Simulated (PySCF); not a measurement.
Si2H4OF2: geometry relaxation

The run: geometry relaxation of Si2H4OF2. Method and program: RKS PBE0-D4/def2-TZVP, density fitting (PySCF 2.14.0).

The geometry is a transition state displaced along its imaginary mode. The reaction was set up to form Si1–H4 and Si1–O5 and to break H4–O5 (atoms counted from 1 in the order of the input); sticks are drawn by distance alone.

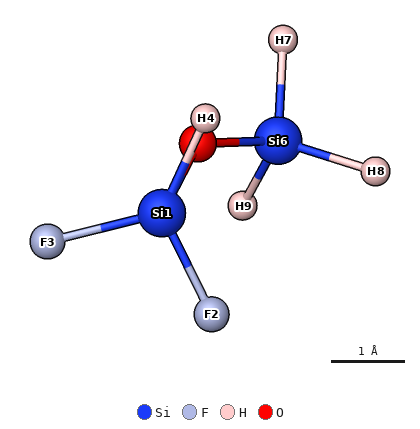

**Figure 1.** The structure as given in the input (ball-and-stick view, seen at a tilt; atoms are numbered from 1 in the order of the input). Bond lengths as drawn: F–Si 1.57 to 1.65 Å, H–Si 1.47 to 1.50 Å and O–Si 1.66 Å.

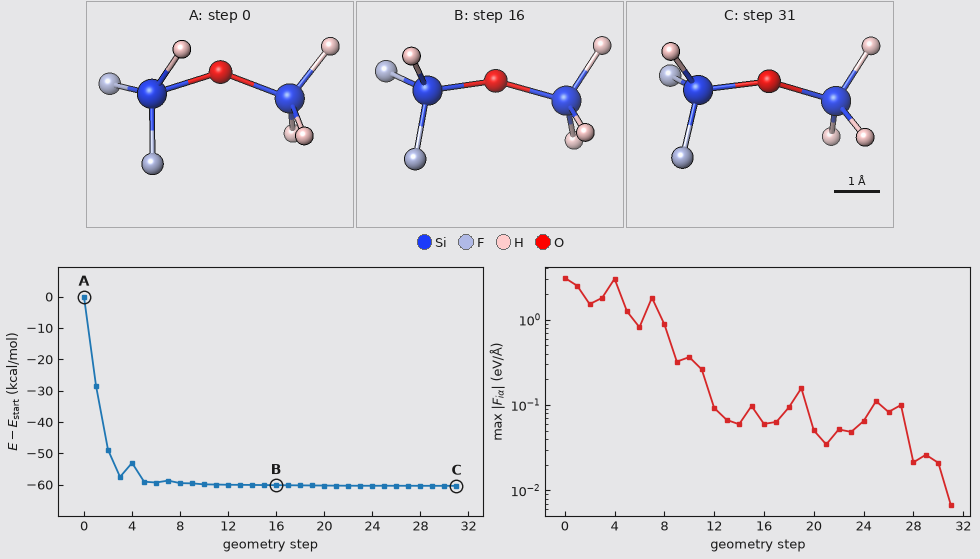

**Figure 2.** Frames of the relaxation (ball-and-stick view, seen at a tilt) above the curves, on which the letters mark them (the first geometry is step 0 here and step 1 in the log).

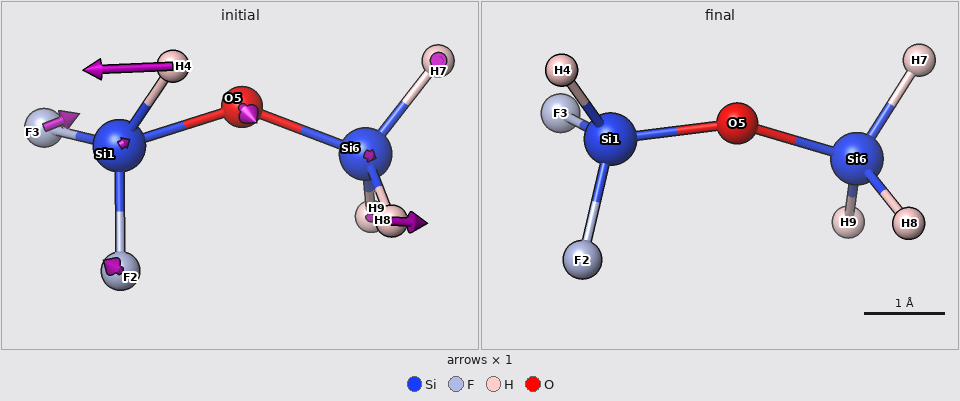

**Figure 3.** Before (left) and after (right) the relaxation, at one scale (ball-and-stick view, seen at a tilt). The pink arrows give the displacements, at true length. The atom that moves furthest after the best rigid fit is H4 (1.15 Å). Largest moves by element: H 1.15 Å, F 0.50 Å, O 0.43 Å, Si 0.16 Å. Among the contacts that change: Si1–F3 1.653 → 1.582 Å, Si1–O5 1.658 → 1.600 Å, Si6–H8 1.502 → 1.482 Å, O5–Si6 1.661 → 1.646 Å. Among the angles that change: H4–Si1–O5 61.1° → 111.2°, F2–Si1–H4 129.6° → 109.5°, Si1–O5–Si6 141.0° → 151.5°. The energy falls by 60.3 kcal/mol in 31 geometry steps. Largest force component: 3.1 eV/Å at the start, 0.0068 eV/Å at the end. (Atoms are counted from 1 in the order of the input.)

These pictures come from the run below.

### Input file
```python
import json, numpy as np
from pyscf import gto, scf, dft, mp, cc
EV, BOHR = 27.211386245988, 0.529177210903
mol = gto.M(atom="""
Si -1.331709 -1.044190 0.014193
F -0.462390 -2.022579 0.884266
F -1.508956 -1.933267 -1.368463
H -1.824626 0.308910 0.329975
O -0.380590 0.262343 -0.356286
Si 1.076047 0.953898 0.043381
H 1.055806 2.342208 -0.467564
H 1.243723 0.968151 1.535554
H 2.132595 0.164725 -0.615156
""", basis="def2-tzvp", charge=0, spin=0, max_memory=8670, verbose=0)
def mean_field(mol, dm=None):
    mf = dft.RKS(mol, xc="pbe0").density_fit()
    mf.conv_tol = 1e-9; mf.grids.level = 4
    mf.kernel(dm0=dm)
    if not mf.converged: mf = mf.newton().run(mf.mo_coeff, mf.mo_occ)
    assert mf.converged
    return mf
def d4(mol):
    from pyscf.dispersion.dftd4 import DFTD4Dispersion
    real = gto.M(atom=[(mol.atom_pure_symbol(i), mol.atom_coord(i)) for i in range(9)], unit='B', charge=mol.charge, spin=None, basis='def2-svp', verbose=0)
    r = DFTD4Dispersion(real, xc="pbe0", atm=True).get_dispersion(grad=True); return r["energy"], r["gradient"]
def energy_and_gradient(mol, dm=None):
    mf = mean_field(mol, dm); e, g = d4(mol)
    return mf, (mf.e_tot + e) * EV, (mf.nuc_grad_method().kernel()[:9] + g) * EV / BOHR
out = {}
# rational-function steps on a BFGS-updated Hessian; the first Hessian (eV/A^2) comes from GFN2-xTB
H = np.load("h0.npy"); x = mol.atom_coords(unit="A").ravel(); dm = old = None; trust = 0.2; steps = []
for it in range(90):
    mol.set_geom_(x.reshape(-1, 3), unit="A"); mf, e, g = energy_and_gradient(mol, dm); g = g.ravel(); dm = mf.make_rdm1()
    print(f"relax step {it + 1}: E = {e:.6f} eV, largest force component {abs(g).max():.4f} eV/A", flush=True); steps.append([e, x.reshape(-1, 3).tolist(), (-g).reshape(-1, 3).tolist()])
    if abs(g).max() < 0.008: out['converged'] = True; break
    if old is not None:
        s, z = x - old[0], g - old[1]
        if s @ z > 1e-8: H = H + np.outer(z, z) / (s @ z) - np.outer(H @ s, H @ s) / (s @ H @ s)
        trust = max(0.03, trust / 2) if e > old[2] + 1e-4 else min(0.35, trust * 1.3)
    w, V = np.linalg.eigh(H); w = np.maximum(abs(w), 0.08); f = V.T @ g; M = np.diag(np.append(w, 0.0)); M[-1, :-1] = M[:-1, -1] = f
    dx = V @ (-f / (w - np.linalg.eigvalsh(M)[0])); big = np.linalg.norm(dx.reshape(-1, 3), axis=1).max(); dx *= min(1, trust / big)
    old = (x, g, e); x = x + dx
out.update(energy=e, forces=steps[-1][2], positions=steps[-1][1], steps=steps)
out['s2'] = mf.spin_square()[0]; out['nelec'] = mol.nelec
print(f"Total energy {out['energy']:.6f} eV, <S^2> {out['s2']:.4f}")
json.dump(out, open("out.json", "w"), default=float)
```

Command:
```bash
OMP_NUM_THREADS=4 python run.py
```

### What the program printed
```
relax step 1: E = -23294.682644 eV, largest force component 3.0973 eV/A
relax step 2: E = -23295.914052 eV, largest force component 2.4994 eV/A
relax step 3: E = -23296.801096 eV, largest force component 1.5245 eV/A
relax step 4: E = -23297.176061 eV, largest force component 1.8042 eV/A
relax step 5: E = -23296.981792 eV, largest force component 3.0229 eV/A
relax step 6: E = -23297.242150 eV, largest force component 1.2521 eV/A
relax step 7: E = -23297.253734 eV, largest force component 0.8168 eV/A
relax step 8: E = -23297.226924 eV, largest force component 1.8129 eV/A
relax step 9: E = -23297.262192 eV, largest force component 0.8854 eV/A
relax step 10: E = -23297.265357 eV, largest force component 0.3232 eV/A
relax step 11: E = -23297.279146 eV, largest force component 0.3652 eV/A
relax step 12: E = -23297.281547 eV, largest force component 0.2620 eV/A
relax step 13: E = -23297.284792 eV, largest force component 0.0927 eV/A
relax step 14: E = -23297.285845 eV, largest force component 0.0672 eV/A
relax step 15: E = -23297.287231 eV, largest force component 0.0596 eV/A
relax step 16: E = -23297.288978 eV, largest force component 0.0977 eV/A
relax step 17: E = -23297.290194 eV, largest force component 0.0601 eV/A
relax step 18: E = -23297.291644 eV, largest force component 0.0636 eV/A
relax step 19: E = -23297.293082 eV, largest force component 0.0942 eV/A
relax step 20: E = -23297.294309 eV, largest force component 0.1578 eV/A
relax step 21: E = -23297.295640 eV, largest force component 0.0506 eV/A
relax step 22: E = -23297.296841 eV, largest force component 0.0346 eV/A
relax step 23: E = -23297.297824 eV, largest force component 0.0519 eV/A
relax step 24: E = -23297.298403 eV, largest force component 0.0485 eV/A
relax step 25: E = -23297.298566 eV, largest force component 0.0651 eV/A
relax step 26: E = -23297.298019 eV, largest force component 0.1114 eV/A
relax step 27: E = -23297.298604 eV, largest force component 0.0831 eV/A
relax step 28: E = -23297.298591 eV, largest force component 0.1002 eV/A
relax step 29: E = -23297.299125 eV, largest force component 0.0214 eV/A
relax step 30: E = -23297.299182 eV, largest force component 0.0262 eV/A
relax step 31: E = -23297.299306 eV, largest force component 0.0211 eV/A
relax step 32: E = -23297.299433 eV, largest force component 0.0068 eV/A
Total energy -23297.299433 eV, <S^2> 0.0000
```

### Trajectory as extended XYZ (Å, eV, eV/Å), 12 of the 32 frames kept, from step=1 to step=32
```
9
Properties=species:S:1:pos:R:3:forces:R:3 step=1 energy=-23294.68264
Si   -1.3317   -1.0442    0.0142    1.2747   0.1632  -2.7387
F    -0.4624   -2.0226    0.8843   -0.2721  -0.2756   0.7183
F    -1.5090   -1.9333   -1.3685   -0.3782   1.1738   1.7911
H    -1.8246    0.3089    0.3300   -3.0973  -0.8078   1.3277
O    -0.3806    0.2623   -0.3563    2.3805  -0.1241  -0.8258
Si    1.0760    0.9539    0.0434   -0.2096  -0.1325  -0.0303
H     1.0558    2.3422   -0.4676    0.0279   0.0405   0.0047
H     1.2437    0.9682    1.5356   -0.0085  -0.0395  -0.2949
H     2.1326    0.1647   -0.6152    0.2846   0.0049   0.0493
9
Properties=species:S:1:pos:R:3:forces:R:3 step=4 energy=-23297.17606
Si   -1.2481   -0.8957   -0.0777    1.8042   0.8624   0.4300
F    -0.6856   -1.8802    1.0504   -0.1341   0.3706  -0.4863
F    -1.7780   -1.7776   -1.2435   -0.2005  -0.3861  -0.5957
H    -2.2809   -0.0812    0.4879   -0.6846   0.2065   0.2738
O    -0.0655    0.1184   -0.6246   -0.8431  -0.9048   0.6245
Si    1.2273    0.9533   -0.0173    0.1741  -0.2815  -0.3261
H     1.1452    2.3582   -0.4861    0.0046  -0.0388  -0.0202
H     1.2558    0.9386    1.4694   -0.0728  -0.0516  -0.0391
H     2.4363    0.2664   -0.5624   -0.0468   0.2260   0.1439
9
Properties=species:S:1:pos:R:3:forces:R:3 step=7 energy=-23297.25373
Si   -1.2625   -0.8613   -0.0103    0.8168  -0.4333  -0.2456
F    -0.6797   -1.9280    1.0211   -0.2017   0.3236  -0.1998
F    -1.8329   -1.6802   -1.2336    0.1274   0.0183  -0.0582
H    -2.3549   -0.1276    0.5525   -0.5019   0.3299   0.4312
O    -0.0733    0.1131   -0.4967   -0.4581  -0.3364   0.0305
Si    1.2683    0.9433   -0.0451   -0.0308   0.0823  -0.0079
H     1.1615    2.3176   -0.5881    0.0202   0.0135   0.0129
H     1.3331    0.9762    1.4340    0.0673   0.0379   0.0653
H     2.4475    0.2605   -0.6052    0.1643  -0.0377  -0.0265
9
Properties=species:S:1:pos:R:3:forces:R:3 step=9 energy=-23297.26219
Si   -1.2464   -0.8826   -0.0183   -0.8854  -0.1665  -0.2639
F    -0.6508   -1.9585    0.9688    0.1228  -0.1495   0.1037
F    -1.7917   -1.6717   -1.2958    0.2018   0.3637   0.5360
H    -2.3727   -0.1954    0.6820    0.3366  -0.2291  -0.3158
O    -0.1110    0.1326   -0.4918    0.3222   0.1916  -0.0104
Si    1.2484    0.9580   -0.0498    0.0455   0.0224   0.0295
H     1.1373    2.3367   -0.5793   -0.0105  -0.0101  -0.0210
H     1.3555    0.9960    1.4315   -0.0415  -0.0058  -0.0188
H     2.4566    0.2945   -0.6007   -0.0892  -0.0178  -0.0393
9
Properties=species:S:1:pos:R:3:forces:R:3 step=12 energy=-23297.28155
Si   -1.2447   -0.8976    0.0160   -0.2620   0.0010  -0.0178
F    -0.6629   -1.9436    1.0493    0.0502  -0.0192   0.0190
F    -1.7367   -1.7074   -1.2475   -0.0167  -0.0086   0.0368
H    -2.3905   -0.2115    0.6367    0.0910  -0.0668  -0.0683
O    -0.1069    0.1203   -0.4585    0.2596   0.1702   0.1057
Si    1.2533    0.9715   -0.0687   -0.0242  -0.0356  -0.0102
H     1.1405    2.3186   -0.6794   -0.0032  -0.0456   0.0049
H     1.3738    1.0953    1.4087   -0.0444  -0.0090  -0.0528
H     2.4452    0.2628   -0.5969   -0.0481   0.0135  -0.0170
9
Properties=species:S:1:pos:R:3:forces:R:3 step=15 energy=-23297.28723
Si   -1.2598   -0.8802    0.0330    0.0596   0.0170   0.0051
F    -0.6879   -1.9505    1.0505   -0.0167   0.0192  -0.0287
F    -1.7462   -1.6622   -1.2487    0.0108  -0.0165  -0.0106
H    -2.4039   -0.2010    0.6427   -0.0344   0.0037   0.0197
O    -0.1041    0.1444   -0.3903   -0.0079   0.0028   0.0298
Si    1.2922    0.9552   -0.0745   -0.0227  -0.0076   0.0030
H     1.2108    2.2818   -0.7313   -0.0032  -0.0224   0.0074
H     1.4473    1.1236    1.3931    0.0045   0.0018  -0.0242
H     2.4345    0.1844   -0.6188    0.0123   0.0010  -0.0017
9
Properties=species:S:1:pos:R:3:forces:R:3 step=18 energy=-23297.29164
Si   -1.2827   -0.8503    0.0735   -0.0001   0.0636  -0.0030
F    -0.7286   -1.9572    1.0583    0.0066  -0.0195   0.0243
F    -1.7114   -1.5867   -1.2555   -0.0016  -0.0173  -0.0257
H    -2.4609   -0.2134    0.6697    0.0173  -0.0176  -0.0024
O    -0.1346    0.2122   -0.2593    0.0188   0.0215   0.0314
Si    1.3362    0.9259   -0.0843    0.0052  -0.0126  -0.0304
H     1.3074    2.2083   -0.8288   -0.0006  -0.0291   0.0163
H     1.5990    1.1820    1.3549   -0.0119  -0.0140  -0.0288
H     2.3879    0.0369   -0.6401   -0.0310   0.0240   0.0208
9
Properties=species:S:1:pos:R:3:forces:R:3 step=21 energy=-23297.29564
Si   -1.3025   -0.8167    0.1049   -0.0499  -0.0016  -0.0465
F    -0.7762   -1.9352    1.0925    0.0101  -0.0155   0.0099
F    -1.6287   -1.5336   -1.2672    0.0208   0.0290   0.0505
H    -2.5324   -0.2304    0.6456    0.0227  -0.0124  -0.0141
O    -0.1743    0.2931   -0.1204    0.0477   0.0266   0.0050
Si    1.3563    0.8949   -0.0706   -0.0157  -0.0142   0.0019
H     1.3769    2.1442   -0.8695   -0.0015  -0.0293   0.0159
H     1.7169    1.1875    1.3401   -0.0039  -0.0107  -0.0397
H     2.3062   -0.0936   -0.6423   -0.0318   0.0267   0.0182
9
Properties=species:S:1:pos:R:3:forces:R:3 step=24 energy=-23297.29840
Si   -1.3217   -0.8057    0.1236    0.0387  -0.0094  -0.0162
F    -0.8203   -1.9180    1.1340   -0.0213   0.0331  -0.0357
F    -1.5232   -1.5180   -1.2750    0.0063   0.0155   0.0485
H    -2.6037   -0.2682    0.5844    0.0075  -0.0071  -0.0061
O    -0.2229    0.3512   -0.0085   -0.0392  -0.0334   0.0152
Si    1.3376    0.8697   -0.0668   -0.0099  -0.0111  -0.0015
H     1.3762    2.1006   -0.8885   -0.0008   0.0130  -0.0068
H     1.7985    1.1622    1.3110    0.0067   0.0040   0.0087
H     2.1934   -0.1772   -0.6748    0.0109  -0.0075  -0.0052
9
Properties=species:S:1:pos:R:3:forces:R:3 step=26 energy=-23297.29802
Si   -1.3247   -0.8037    0.1440    0.0194   0.0140  -0.0031
F    -0.8350   -1.9058    1.1690   -0.0073  -0.0025   0.0084
F    -1.4726   -1.5275   -1.2553    0.0115   0.0290   0.0195
H    -2.6304   -0.2893    0.5647    0.0231   0.0012  -0.0102
O    -0.2417    0.3731    0.0490    0.1114   0.0009  -0.0207
Si    1.3326    0.8583   -0.0737   -0.0818  -0.0362   0.0540
H     1.3689    2.0778   -0.9153   -0.0079  -0.0192   0.0077
H     1.8488    1.1652    1.2867   -0.0349  -0.0246  -0.0764
H     2.1481   -0.2176   -0.6952   -0.0344   0.0359   0.0230
9
Properties=species:S:1:pos:R:3:forces:R:3 step=29 energy=-23297.29913
Si   -1.3221   -0.8219    0.1561    0.0117  -0.0179   0.0214
F    -0.8392   -1.9156    1.1939   -0.0093   0.0127  -0.0074
F    -1.4586   -1.5533   -1.2389    0.0011  -0.0082  -0.0164
H    -2.6289   -0.3051    0.5631   -0.0130   0.0090   0.0048
O    -0.2415    0.3541    0.0556    0.0097   0.0023   0.0021
Si    1.3194    0.8616   -0.0741   -0.0078  -0.0047   0.0200
H     1.3324    2.0842   -0.9094    0.0001   0.0092  -0.0051
H     1.8380    1.1647    1.2818   -0.0019   0.0000  -0.0125
H     2.1426   -0.1981   -0.7055    0.0074  -0.0032  -0.0046
9
Properties=species:S:1:pos:R:3:forces:R:3 step=32 energy=-23297.29943
Si   -1.3284   -0.8348    0.1824   -0.0016  -0.0047   0.0053
F    -0.8625   -1.9176    1.2384   -0.0041   0.0052  -0.0030
F    -1.4431   -1.5799   -1.2079    0.0034  -0.0031  -0.0036
H    -2.6425   -0.3148    0.5638    0.0011   0.0056   0.0017
O    -0.2470    0.3405    0.0872    0.0015  -0.0031   0.0006
Si    1.3028    0.8714   -0.0716    0.0032  -0.0060   0.0027
H     1.2834    2.0926   -0.9096   -0.0012   0.0010  -0.0046
H     1.8397    1.1876    1.2734    0.0004  -0.0009   0.0007
H     2.1334   -0.1771   -0.7141   -0.0065   0.0068   0.0013
```

### Summary

```tsv
quantity	value
outcome	converged
total energy	−23297.2994 eV
largest force (length of the vector) at the end	0.009 eV/Å
hardware	4 threads of Intel Xeon @ 2.50GHz, 180 GiB of memory available, shared host
wall time	15 min (CPU time 49 min)
peak memory	1.8 GiB
```
